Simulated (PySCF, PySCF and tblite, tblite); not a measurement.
# C₄H₁₁BrSi: telling isomers apart by computed NMR

Can the signals of one isomer of C₄H₁₁BrSi be assigned among several candidates?

Computed with tblite 0.8.0 (tight binding) and PySCF 2.14.0 (DFT, with response routines of our own); each step states its level. Atoms count from 0 throughout.

## (1) The starting structure

17 atoms, charge 0, multiplicity 1; geometry from: MMFF94s geometry. This is the first candidate.

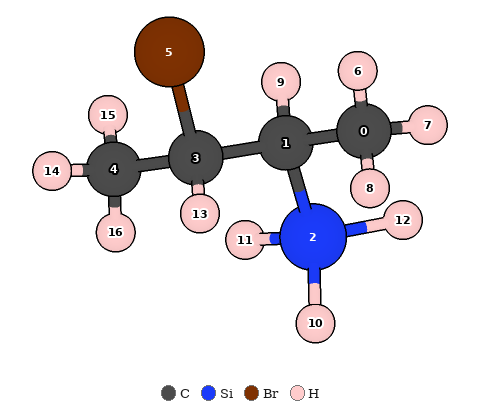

The starting geometry (carbon dark grey, silicon blue, bromine brown, hydrogen pink), atoms numbered.

## (2) GFN2-xTB relaxation, isomer A, conformer 1

What the job is given:

```
{"job": {"xc": "GFN2-xTB", "basis": "xTB", "kind": "relax"}, "charge": 0, "multiplicity": 1}
C     -1.766300    -0.730700     0.481600
C     -0.509100    -0.235500    -0.261700
Si    -0.663600     1.646100    -0.605000
C      0.789300    -0.604000     0.510300
C      2.096200    -0.175600    -0.137600
Br     0.918000    -2.582900     0.684700
H     -1.818900    -1.815800     0.539100
H     -2.679400    -0.406700    -0.035900
H     -1.817100    -0.334100     1.504500
H     -0.490200    -0.722700    -1.234200
H     -0.615700     2.386900     0.676000
H      0.435200     2.086900    -1.485800
H     -1.972900     1.915800    -1.274100
H      0.760700    -0.245400     1.548400
H      2.964100    -0.571500     0.386200
H      2.150600    -0.516100    -1.172000
H      2.212200     0.917200    -0.134300
```

Launch:

```bash
$ OMP_NUM_THREADS=1 python ens_run.py task.json out
```

The driver reads the study from task.json and runs its stages one after another.

Log:

```text
step      E/eV     max force
  0    -543.88842    0.836
  1    -543.91374    0.397
  2    -543.92648    0.250
  3    -543.93561    0.288
  4    -543.94341    0.273
  5    -543.94876    0.168
  6    -543.95270    0.200
  7    -543.95599    0.164
  8    -543.95822    0.147
  9    -543.95953    0.071
 10    -543.96067    0.107
 11    -543.96187    0.113
 12    -543.96299    0.134
 13    -543.96383    0.094
 14    -543.96439    0.077
 15    -543.96478    0.068
 16    -543.96504    0.036
 17    -543.96504    0.036
 18    -543.96514    0.031
 19    -543.96531    0.039
 20    -543.96540    0.048
 21    -543.96562    0.043
 22    -543.96579    0.035
 23    -543.96599    0.035
 24    -543.96619    0.048
 25    -543.96642    0.057
 26    -543.96664    0.040
 27    -543.96684    0.035
 28    -543.96705    0.040
 29    -543.96730    0.065
 30    -543.96757    0.066
 31    -543.96780    0.041
 32    -543.96799    0.038
 33    -543.96819    0.038
 34    -543.96844    0.064
 35    -543.96875    0.071
 36    -543.96903    0.051
 37    -543.96921    0.031
 38    -543.96934    0.038
 39    -543.96948    0.040
 40    -543.96963    0.034
 41    -543.96977    0.028
 42    -543.96988    0.030
 43    -543.97001    0.037
 44    -543.97021    0.042
 45    -543.97049    0.044
 46    -543.97074    0.037
 47    -543.97089    0.029
 48    -543.97099    0.030
 49    -543.97110    0.036
 50    -543.97123    0.035
 51    -543.97137    0.029
 52    -543.97147    0.027
 53    -543.97153    0.018
 54    -543.97158    0.019
 55    -543.97162    0.015
 56    -543.97165    0.020
 57    -543.97168    0.019
 58    -543.97172    0.020
 59    -543.97176    0.020
 60    -543.97180    0.021
 61    -543.97185    0.029
 62    -543.97190    0.028
 63    -543.97197    0.025
 64    -543.97202    0.019
 65    -543.97206    0.016
 66    -543.97211    0.021
 67    -543.97217    0.025
 68    -543.97224    0.028
 69    -543.97230    0.018
 70    -543.97234    0.014
 71    -543.97238    0.014
 72    -543.97241    0.017
 73    -543.97245    0.013
 74    -543.97247    0.011
 75    -543.97249    0.011
 76    -543.97251    0.011
 77    -543.97252    0.010
 78    -543.97254    0.008
 79    -543.97255    0.009
 80    -543.97256    0.010
 81    -543.97257    0.010
 82    -543.97259    0.009
 83    -543.97260    0.008
 84    -543.97261    0.008
 85    -543.97262    0.009
 86    -543.97263    0.009
 87    -543.97264    0.005
 88    -543.97265    0.004
```

Hardware: 1 thread of Arm Neoverse V1, shared host.

Gain 0.084 eV; displacement 0.12 Å root mean square.

GFN2-xTB relaxation, isomer A, conformer 2:

What the job is given:

```
{"job": {"xc": "GFN2-xTB", "basis": "xTB", "kind": "relax"}, "charge": 0, "multiplicity": 1}
C      0.399200    -1.160000    -1.265000
C      0.562600    -0.521700     0.121900
Si     1.638400     1.054100     0.049000
C     -0.807800    -0.409500     0.822300
C     -1.768300     0.640800     0.311700
Br    -0.595200    -0.164200     2.766400
H     -0.160100    -2.098500    -1.200500
H      1.367000    -1.374900    -1.719700
H     -0.148600    -0.498700    -1.945900
H      1.174600    -1.235300     0.712800
H      1.918400     1.578700     1.400900
H      2.907100     0.745900    -0.636100
H      0.902300     2.091200    -0.731000
H     -1.303700    -1.392200     0.771500
H     -1.409000     1.669000     0.484300
H     -1.943900     0.523500    -0.757000
H     -2.739900     0.563900     0.804400
```

Log:

```text
step      E/eV     max force
  0    -543.87962    0.735
  1    -543.90264    0.356
  2    -543.91187    0.206
  3    -543.91831    0.225
  4    -543.92495    0.285
  5    -543.93089    0.218
  6    -543.93507    0.175
  7    -543.93747    0.111
  8    -543.93871    0.086
  9    -543.93976    0.094
 10    -543.94120    0.112
 11    -543.94294    0.119
 12    -543.94460    0.131
 13    -543.94586    0.094
 14    -543.94685    0.078
 15    -543.94774    0.091
 16    -543.94847    0.063
 17    -543.94892    0.043
 18    -543.94925    0.044
 19    -543.94963    0.052
 20    -543.95006    0.059
 21    -543.95045    0.044
 22    -543.95073    0.037
 23    -543.95073    0.037
 24    -543.95084    0.031
 25    -543.95113    0.028
 26    -543.95119    0.026
 27    -543.95145    0.033
 28    -543.95159    0.027
 29    -543.95176    0.031
 30    -543.95191    0.031
 31    -543.95207    0.025
 32    -543.95222    0.029
 33    -543.95236    0.032
 34    -543.95250    0.030
 35    -543.95263    0.025
 36    -543.95278    0.030
 37    -543.95294    0.038
 38    -543.95316    0.042
 39    -543.95339    0.040
 40    -543.95360    0.033
 41    -543.95381    0.037
 42    -543.95405    0.044
 43    -543.95436    0.046
 44    -543.95475    0.043
 45    -543.95521    0.052
 46    -543.95569    0.045
 47    -543.95611    0.044
 48    -543.95644    0.049
 49    -543.95670    0.047
 50    -543.95690    0.039
 51    -543.95703    0.029
 52    -543.95714    0.028
 53    -543.95725    0.024
 54    -543.95735    0.022
 55    -543.95743    0.021
 56    -543.95749    0.025
 57    -543.95755    0.022
 58    -543.95764    0.027
 59    -543.95774    0.038
 60    -543.95788    0.035
 61    -543.95802    0.043
 62    -543.95811    0.032
 63    -543.95818    0.024
 64    -543.95824    0.025
 65    -543.95829    0.018
 66    -543.95833    0.019
 67    -543.95837    0.013
 68    -543.95841    0.018
 69    -543.95845    0.015
 70    -543.95848    0.012
 71    -543.95850    0.011
 72    -543.95853    0.013
 73    -543.95855    0.013
 74    -543.95858    0.016
 75    -543.95861    0.016
 76    -543.95863    0.015
 77    -543.95866    0.016
 78    -543.95870    0.017
 79    -543.95875    0.021
 80    -543.95880    0.019
 81    -543.95885    0.021
 82    -543.95892    0.020
 83    -543.95901    0.026
 84    -543.95912    0.032
 85    -543.95918    0.014
 86    -543.95921    0.009
 87    -543.95922    0.008
 88    -543.95924    0.012
 89    -543.95925    0.010
 90    -543.95926    0.006
 91    -543.95927    0.005
 92    -543.95927    0.006
 93    -543.95928    0.008
 94    -543.95929    0.006
 95    -543.95929    0.005
 96    -543.95930    0.005
 97    -543.95930    0.007
 98    -543.95931    0.009
 99    -543.95932    0.008
100    -543.95933    0.010
101    -543.95934    0.010
102    -543.95935    0.009
103    -543.95936    0.007
104    -543.95936    0.004
105    -543.95936    0.005
106    -543.95937    0.005
107    -543.95937    0.006
108    -543.95938    0.006
109    -543.95938    0.004
110    -543.95939    0.003
```

Hardware: 1 thread of Arm Neoverse V1, shared host.

The energy fell by 0.080 eV, and the atoms moved 0.16 Å (root mean square).

## (3) GFN2-xTB relaxation, isomer A, conformer 3

What the job is given:

```
{"job": {"xc": "GFN2-xTB", "basis": "xTB", "kind": "relax"}, "charge": 0, "multiplicity": 1}
C     -1.287300    -0.857300     0.468800
C     -0.371800     0.071300    -0.349000
Si    -1.143500     1.774500    -0.686700
C      1.083100     0.149900     0.183000
C      1.825600    -1.189400     0.117100
Br     1.164900     0.759900     2.051300
H     -2.259900    -0.972900    -0.041500
H     -1.502000    -0.453300     1.472400
H     -0.863900    -1.858500     0.584000
H     -0.305100    -0.378000    -1.338600
H     -1.434900     2.494500     0.576000
H     -0.225000     2.571700    -1.526600
H     -2.429300     1.586700    -1.422300
H      1.661900     0.889100    -0.372000
H      2.874100    -1.055900     0.398900
H      1.395500    -1.944900     0.785100
H      1.810500    -1.575400    -0.909700
```

Log:

```text
step      E/eV     max force
  0    -543.84883    0.926
  1    -543.88424    0.391
  2    -543.89975    0.285
  3    -543.90570    0.234
  4    -543.91462    0.276
  5    -543.92015    0.181
  6    -543.92486    0.188
  7    -543.92808    0.150
  8    -543.93056    0.113
  9    -543.93234    0.097
 10    -543.93399    0.122
 11    -543.93568    0.106
 12    -543.93733    0.086
 13    -543.93867    0.077
 14    -543.93965    0.077
 15    -543.94035    0.068
 16    -543.94081    0.055
 17    -543.94113    0.049
 18    -543.94143    0.041
 19    -543.94179    0.051
 20    -543.94232    0.075
 21    -543.94301    0.091
 22    -543.94381    0.083
 23    -543.94457    0.059
 24    -543.94519    0.055
 25    -543.94563    0.064
 26    -543.94598    0.060
 27    -543.94630    0.045
 28    -543.94659    0.043
 29    -543.94686    0.039
 30    -543.94686    0.039
 31    -543.94699    0.030
 32    -543.94729    0.037
 33    -543.94739    0.043
 34    -543.94766    0.031
 35    -543.94783    0.036
 36    -543.94806    0.046
 37    -543.94834    0.051
 38    -543.94869    0.056
 39    -543.94895    0.035
 40    -543.94912    0.030
 41    -543.94924    0.031
 42    -543.94939    0.033
 43    -543.94955    0.028
 44    -543.94974    0.034
 45    -543.94996    0.042
 46    -543.95025    0.047
 47    -543.95060    0.052
 48    -543.95097    0.048
 49    -543.95131    0.056
 50    -543.95167    0.054
 51    -543.95212    0.055
 52    -543.95269    0.056
 53    -543.95340    0.060
 54    -543.95420    0.068
 55    -543.95493    0.066
 56    -543.95549    0.054
 57    -543.95593    0.041
 58    -543.95631    0.047
 59    -543.95671    0.062
 60    -543.95718    0.058
 61    -543.95768    0.063
 62    -543.95815    0.055
 63    -543.95856    0.053
 64    -543.95890    0.040
 65    -543.95911    0.035
 66    -543.95929    0.035
 67    -543.95951    0.043
 68    -543.95980    0.046
 69    -543.96005    0.043
 70    -543.96021    0.032
 71    -543.96030    0.024
 72    -543.96041    0.026
 73    -543.96055    0.030
 74    -543.96069    0.037
 75    -543.96082    0.033
 76    -543.96096    0.031
 77    -543.96117    0.038
 78    -543.96139    0.033
 79    -543.96156    0.025
 80    -543.96167    0.022
 81    -543.96176    0.028
 82    -543.96186    0.025
 83    -543.96197    0.028
 84    -543.96209    0.032
 85    -543.96221    0.036
 86    -543.96236    0.039
 87    -543.96251    0.024
 88    -543.96262    0.023
 89    -543.96270    0.020
 90    -543.96278    0.027
 91    -543.96287    0.021
 92    -543.96298    0.025
 93    -543.96311    0.028
 94    -543.96327    0.043
 95    -543.96344    0.044
 96    -543.96357    0.027
 97    -543.96363    0.017
 98    -543.96367    0.018
 99    -543.96370    0.015
100    -543.96373    0.011
101    -543.96375    0.008
102    -543.96376    0.009
103    -543.96378    0.010
104    -543.96379    0.009
105    -543.96380    0.007
106    -543.96381    0.007
107    -543.96382    0.011
108    -543.96384    0.013
109    -543.96386    0.013
110    -543.96389    0.011
111    -543.96390    0.008
112    -543.96391    0.006
113    -543.96392    0.005
114    -543.96392    0.005
115    -543.96392    0.004
116    -543.96393    0.004
117    -543.96393    0.005
118    -543.96393    0.004
119    -543.96394    0.005
120    -543.96394    0.003
```

The energy fell by 0.115 eV, and the atoms moved 0.26 Å (root mean square).

## (4) Shieldings, isomer A, conformer 1: PBE0/pcSseg-1

What the job is given:

```
{"job": {"xc": "PBE0", "basis": "pcSseg-1", "kind": "nmr", "pop": true}, "charge": 0, "multiplicity": 1}
C     -1.753858    -0.725034     0.447729
C     -0.494982    -0.251943    -0.277598
Si    -0.613414     1.638219    -0.594199
C      0.752422    -0.614267     0.501333
C      2.048745    -0.135478    -0.119861
Br     0.895025    -2.601863     0.683941
H     -1.732622    -1.802496     0.609562
H     -2.642067    -0.493052    -0.135440
H     -1.846312    -0.238710     1.418234
H     -0.449965    -0.760468    -1.247798
H     -0.335476     2.340223     0.660774
H      0.345709     2.042206    -1.622450
H     -1.972898     1.924948    -1.046824
H      0.671239    -0.270486     1.535206
H      2.905379    -0.530439     0.424022
H      2.119526    -0.461349    -1.156342
H      2.096552     0.952021    -0.090198
```

Log:

```text
coarse grid: 61656 points
cycle   1  E = -3021.7293935241  dE = -9.255e-01  |g| = 7.469e-01  |ddm| = 3.559e+00
cycle   2  E = -3021.7330066464  dE = -3.613e-03  |g| = 4.655e-01  |ddm| = 6.215e-01
cycle   3  E = -3021.7652229373  dE = -3.222e-02  |g| = 1.376e-01  |ddm| = 4.054e-01
cycle   4  E = -3021.7697280860  dE = -4.505e-03  |g| = 2.723e-02  |ddm| = 1.347e-01
cycle   5  E = -3021.7698731978  dE = -1.451e-04  |g| = 7.328e-03  |ddm| = 2.962e-02
cycle   6  E = -3021.7698860298  dE = -1.283e-05  |g| = 1.449e-03  |ddm| = 7.184e-03
cycle   7  E = -3021.7698863464  dE = -3.166e-07  |g| = 7.559e-04  |ddm| = 1.979e-03
final grid: 128928 points
cycle   8  E = -3021.7698792824  dE =  1.644e-07  |g| = 1.217e-03  |ddm| = 2.792e-03
cycle   9  E = -3021.7698786870  dE =  5.954e-07  |g| = 1.963e-03  |ddm| = 3.070e-03
cycle  10  E = -3021.7698796613  dE = -9.743e-07  |g| = 7.555e-05  |ddm| = 1.892e-03
cycle  11  E = -3021.7698796627  dE = -1.396e-09  |g| = 9.336e-06  |ddm| = 7.241e-05
cycle  12  E = -3021.7698796627  dE = -1.728e-11  |g| = 2.994e-06  |ddm| = 1.263e-05
converged SCF energy = -3021.7698796627

GIAO shielding tensors (ppm)
atom      isotropic    diamagn.    paramagn.     s11        s22        s33       span
  0 C      164.746     246.339     -81.594    148.029    160.672    185.536     37.506
  1 C      154.545     251.065     -96.520    141.169    147.882    174.585     33.416
  2 Si     413.102     880.626    -467.524    376.615    398.947    463.743     87.128
  3 C      112.634     245.468    -132.834     64.027    122.594    151.281     87.253
  4 C      155.693     247.246     -91.552    133.855    152.338    180.887     47.032
  5 Br    2068.718    3123.679   -1054.961   1534.554   1698.353   2973.247   1438.693
  6 H       29.377      29.585      -0.208     22.873     31.487     33.770     10.897
  7 H       30.535      29.759       0.776     25.464     28.081     38.061     12.598
  8 H       30.862      30.271       0.591     27.454     28.203     36.928      9.474
  9 H       30.352      32.368      -2.017     27.516     29.607     33.932      6.416
 10 H       28.080      29.858      -1.779     24.844     26.426     32.970      8.126
 11 H       27.655      29.783      -2.128     23.457     26.539     32.969      9.512
 12 H       28.020      29.672      -1.653     24.171     26.165     33.723      9.552
 13 H       27.654      31.535      -3.880     23.605     26.623     32.735      9.130
 14 H       29.635      29.095       0.540     24.027     28.735     36.143     12.115
 15 H       29.941      30.108      -0.167     27.248     27.826     34.748      7.500
 16 H       30.214      30.378      -0.164     24.402     29.279     36.963     12.561
```

It took 32 s on 1 thread of Arm Neoverse V1, shared host; peak memory 0.99 GiB.

Key values: HOMO -7.72 eV, LUMO -0.15 eV; dipole 1.90 D.

## (5) Shieldings, isomer A, conformer 2: PBE0/pcSseg-1

What the job is given:

```
{"job": {"xc": "PBE0", "basis": "pcSseg-1", "kind": "nmr", "pop": false}, "charge": 0, "multiplicity": 1}
C      0.362376    -1.131863    -1.290432
C      0.557274    -0.558203     0.113673
Si     1.558220     1.076020     0.048071
C     -0.785282    -0.457986     0.826239
C     -1.695456     0.650671     0.339427
Br    -0.477712    -0.197872     2.763095
H     -0.179087    -2.077937    -1.257518
H      1.329749    -1.312702    -1.753459
H     -0.190085    -0.445071    -1.927896
H      1.156854    -1.287318     0.672583
H      1.554934     1.743329     1.345556
H      2.920335     0.708239    -0.337311
H      0.967407     1.945375    -0.973342
H     -1.308781    -1.419013     0.774788
H     -1.231509     1.624208     0.486210
H     -1.905899     0.518285    -0.720186
H     -2.640336     0.633868     0.880595
```

Log:

```text
coarse grid: 61656 points
cycle   1  E = -3021.7276337538  dE = -9.167e-01  |g| = 7.484e-01  |ddm| = 3.580e+00
cycle   2  E = -3021.7294948188  dE = -1.861e-03  |g| = 4.771e-01  |ddm| = 5.946e-01
cycle   3  E = -3021.7621990649  dE = -3.270e-02  |g| = 1.465e-01  |ddm| = 4.135e-01
cycle   4  E = -3021.7673142242  dE = -5.115e-03  |g| = 2.705e-02  |ddm| = 1.571e-01
cycle   5  E = -3021.7674642146  dE = -1.500e-04  |g| = 9.706e-03  |ddm| = 3.490e-02
cycle   6  E = -3021.7674871604  dE = -2.295e-05  |g| = 1.555e-03  |ddm| = 9.665e-03
cycle   7  E = -3021.7674875668  dE = -4.063e-07  |g| = 7.274e-04  |ddm| = 2.115e-03
final grid: 128928 points
cycle   8  E = -3021.7675276748  dE =  5.599e-08  |g| = 1.057e-03  |ddm| = 2.825e-03
cycle   9  E = -3021.7675273296  dE =  3.452e-07  |g| = 1.590e-03  |ddm| = 2.515e-03
cycle  10  E = -3021.7675279510  dE = -6.214e-07  |g| = 1.151e-04  |ddm| = 1.534e-03
cycle  11  E = -3021.7675279543  dE = -3.296e-09  |g| = 9.744e-06  |ddm| = 1.091e-04
cycle  12  E = -3021.7675279543  dE = -2.456e-11  |g| = 4.241e-06  |ddm| = 1.695e-05
converged SCF energy = -3021.7675279543

GIAO shielding tensors (ppm)
atom      isotropic    diamagn.    paramagn.     s11        s22        s33       span
  0 C      167.584     247.333     -79.749    152.110    162.287    188.354     36.244
  1 C      154.762     250.230     -95.468    133.787    153.833    176.665     42.878
  2 Si     421.243     880.062    -458.820    392.257    406.072    465.399     73.142
  3 C      119.482     244.748    -125.265     83.966    116.512    157.970     74.004
  4 C      162.006     248.333     -86.327    148.230    154.801    182.986     34.756
  5 Br    2033.579    3123.705   -1090.126   1364.448   1804.459   2931.831   1567.383
  6 H       30.517      30.010       0.507     25.757     28.092     37.703     11.946
  7 H       30.297      29.686       0.611     25.146     28.030     37.716     12.570
  8 H       30.655      31.013      -0.359     26.491     29.269     36.205      9.714
  9 H       29.812      32.038      -2.225     24.399     30.741     34.297      9.898
 10 H       27.147      29.136      -1.989     22.215     28.131     31.094      8.880
 11 H       28.106      29.420      -1.314     24.700     25.599     34.020      9.320
 12 H       28.025      29.693      -1.669     24.723     26.482     32.869      8.146
 13 H       27.422      31.142      -3.719     22.360     27.367     32.540     10.181
 14 H       30.316      30.247       0.069     26.996     29.329     34.624      7.628
 15 H       30.136      30.764      -0.627     24.468     28.789     37.152     12.684
 16 H       29.902      29.135       0.767     24.906     28.208     36.593     11.687
```

Wall time 35 s (1 thread of Arm Neoverse V1, shared host); peak memory 1 GiB.

Key values: HOMO -7.74 eV, LUMO -0.01 eV; dipole 2.19 D.

(Part 1 of 4 ends here.)
